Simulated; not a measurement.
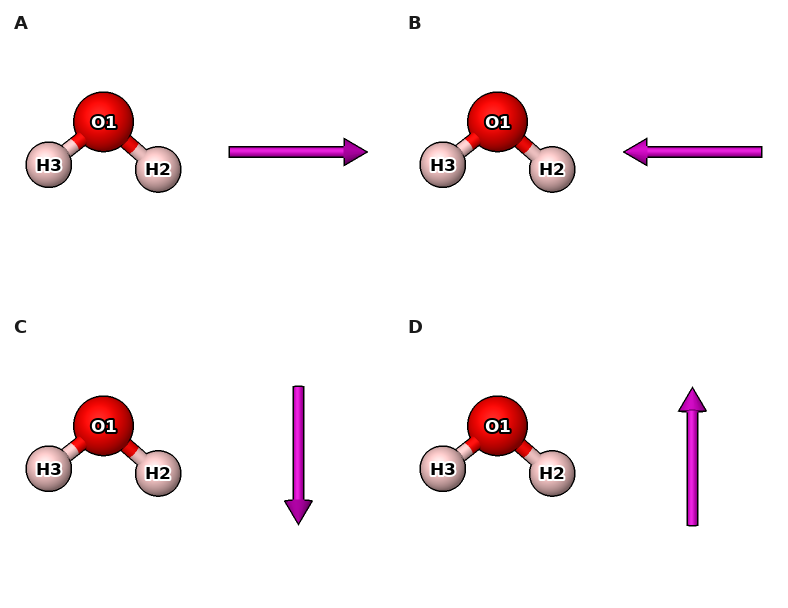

The same molecule four times, each with an arrow. The geometry was computed by an optimisation with PBE0-D4/def2-TZVP. Method: RKS PBE0-D4/def2-TZVP.

> Which arrow points along the dipole moment, from the negative to the positive end?

C. The dipole moment is 2.07 D; it points from the side of O1 to the side of H2, H3 (the outermost atoms at the two ends).

The PBE0-D4/def2-TZVP vibrational analysis behind this (3 atoms in its input) took 8.6 s of wall time on 4 threads of Intel Xeon at 2.5 GHz. The host was shared, so the time is rough. The program was a development build.
